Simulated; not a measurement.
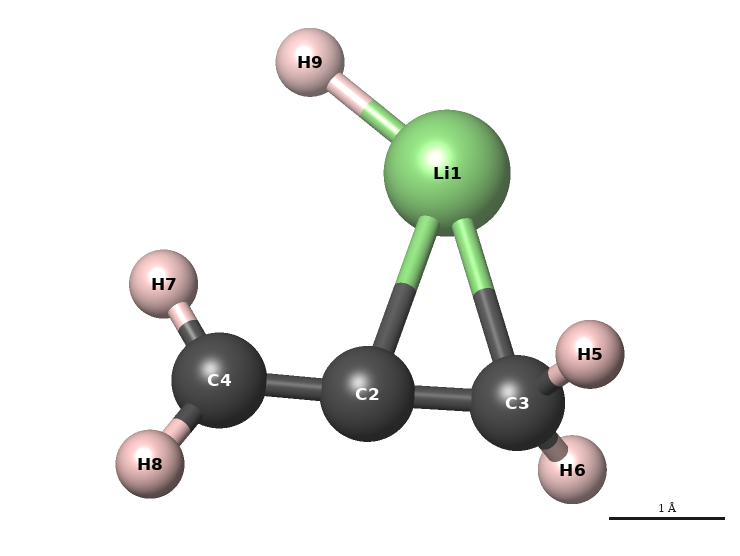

Orthographic view with a scale bar. Computed geometry: PBE0-D4/def2-TZVP optimisation. No frequency run is at hand to confirm it as a minimum.

Write Cartesian coordinates in Å in the frame of the picture: x to the right, y up, z towards the viewer, origin at the mean of the atomic positions.

```xyz
9
C3H5Li
Li   0.66   1.38  -0.96
C   -0.03  -0.54   0.35
C    1.27  -0.62   0.27
C   -1.32  -0.42   0.40
H    1.91  -0.20   1.05
H    1.75  -1.20  -0.51
H   -1.80   0.41  -0.09
H   -1.92  -1.15   0.93
H   -0.53   2.35  -1.46
```

Run time: the PBE0-D4/def2-TZVP run behind this (9 atoms in its input) took 27 s of wall time on 2 threads of Arm Neoverse V1. The host was shared with other jobs. The program was a development build.
